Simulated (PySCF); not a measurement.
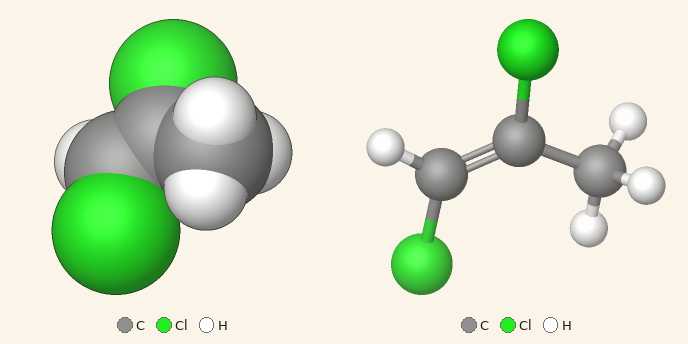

The picture comes from a calculation with PySCF.

Both panels show the same species.

Which formula does it have?

C₃H₄Cl₂, 9 atoms: 3 carbon, 4 hydrogen and 2 chlorine.

Does it have rings?

It has no ring.

Give the symmetry (Schoenflies symbol).

Cs.

Count the bonded pairs by element.

4 C–H, 2 C–C, 2 C–Cl.

Name functional groups in it.

Among them: alkene, C–Cl bond.

The PBE0-D3(BJ)/def2-SVP geometry optimisation behind this (9 atoms in its input) took 31 s of wall time on one thread of Intel Xeon Platinum 8488C, with a peak memory of 0.42 GiB. The host was shared, so the time is rough.
